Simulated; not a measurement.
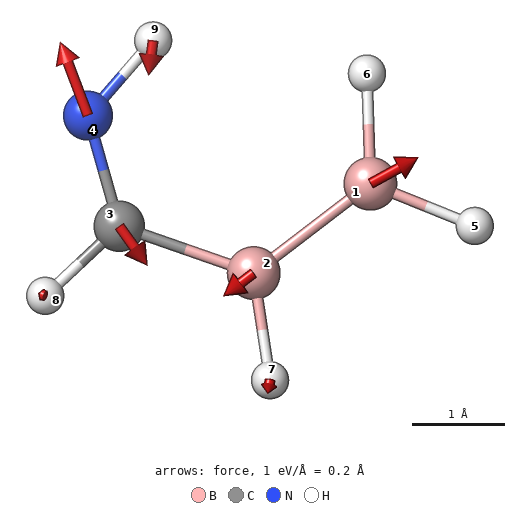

Starting geometry of CH5B2N with the computed forces as red arrows. Style: ball-and-stick. Shown face on.

The run was meant to prepare an end point of a later path (torsion) calculation, from a guessed geometry; whether the relaxed structure still is that end point isn't judged here.

These are results of RKS PBE/cc-pVDZ, not measurements. Set-up: no spin polarisation; force threshold 0.015 eV/Å; at most 40 steps.

### Is this structure relaxed? If not, where do the atoms go?

It isn't relaxed: the largest force vector, on N4, is 4.33 eV/Å. The final displacements have little in common with the starting forces (cosine between the two patterns 0.03). H7 moves most after the best rigid fit: 1.47 Å. By element the largest moves are H 1.47 Å, B 0.40 Å, N 0.29 Å, C 0.28 Å. Near-neighbour distances that change, for instance: N4–H9 1.087 → 1.046 Å, C3–N4 1.254 → 1.294 Å, B1–B2 1.603 → 1.639 Å, B2–H7 1.191 → 1.224 Å. Bond angles that change, for instance: C3–N4–H9 123.3° → 110.8°, B2–C3–H8 116.8° → 124.7°, B2–C3–N4 125.0° → 118.3°. Among other motions, groups turn about B2–C3 by about 85°, B1–B2 by about 80°. After 19 geometry steps the energy has fallen by 1.152 eV. The largest force component goes from 4.1 to 0.014 eV/Å.

Run time: the PBE/cc-pVDZ relaxation behind this (9 atoms in its input) took 42 s of wall time on one thread of Arm Neoverse V2. Command: `dft run input.yaml --threads 1 --pin off --max-ram 2048MiB --backend cpu --events-out ev --progress --plain --runs-dir out`. The host was shared, so the time is rough. The program was a development build.
